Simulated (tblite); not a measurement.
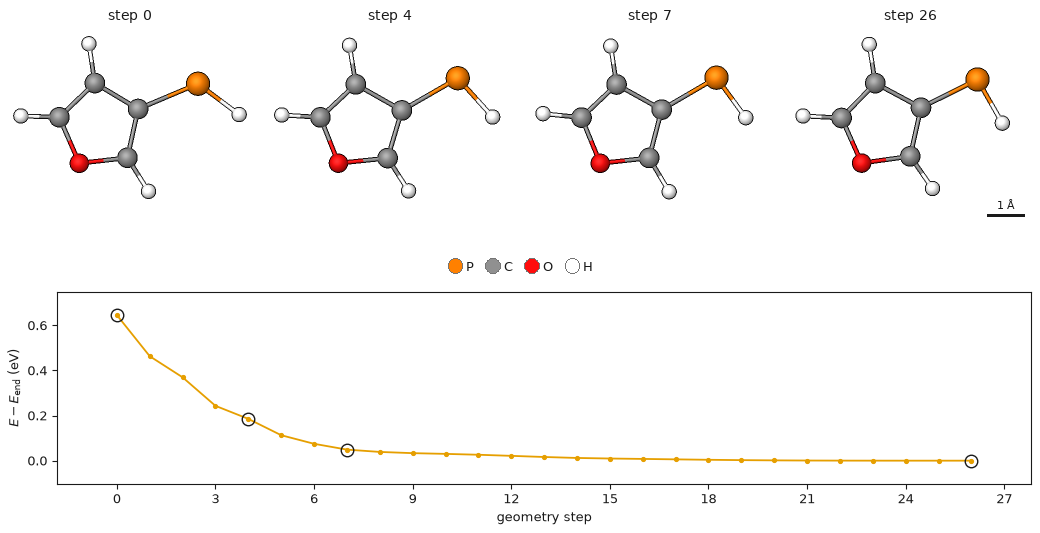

Frames of a relaxation of C$_{4}$H$_{4}$OP (charge −1), marked on the history of the run. Style: ball-and-stick. Shown at a tilt.

The calculation used tblite, GFN2-xTB geometry optimisation, gas phase. 

Question: What happens along the run?

Answer: After 26 geometry steps the energy has fallen by 0.646 eV. An H atom moves most after the best rigid fit: 0.53 Å. By element the largest moves are H 0.53 Å, P 0.12 Å, C 0.09 Å, O 0.07 Å. Some distances before and after: C–P 1.821 → 1.770 Å, C–C 1.391 → 1.432 Å, H–P 1.413 → 1.373 Å, C–C 1.377 → 1.353 Å. Among the angles between lasting bonds that change: C–P–H 120.9° → 93.4°, P–C–C 126.0° → 129.6°, C–C–H 134.7° → 131.9°. From step 0 to 4: an H atom moves most (0.19 Å), energy −0.460 eV. From step 4 to 7: an H atom moves most (0.19 Å), energy −0.136 eV. From step 7 to 26: an H atom moves most (0.18 Å), energy −0.049 eV.

| step | E − E(0), eV |
| --- | --- |
| 0 | 0.0000 |
| 1 | -0.1825 |
| 2 | -0.2761 |
| 3 | -0.4026 |
| 4 | -0.4604 |
| 5 | -0.5328 |
| 6 | -0.5709 |
| 7 | -0.5967 |
| 8 | -0.6070 |
| 9 | -0.6124 |
| 10 | -0.6156 |
| 11 | -0.6195 |
| 12 | -0.6243 |
| 13 | -0.6294 |
| 14 | -0.6337 |
| 15 | -0.6362 |
| 16 | -0.6380 |
| 17 | -0.6399 |
| 18 | -0.6418 |
| 19 | -0.6433 |
| 20 | -0.6444 |
| 21 | -0.6451 |
| 22 | -0.6455 |
| 23 | -0.6457 |
| 24 | -0.6457 |
| 25 | -0.6457 |
| 26 | -0.6457 |

The GFN2-xTB geometry optimisation behind this (10 atoms in its input) took 0.13 s (wall time) on one thread of Arm Neoverse V1, with a peak memory of 0.18 GiB. The host was shared, so the time is rough.
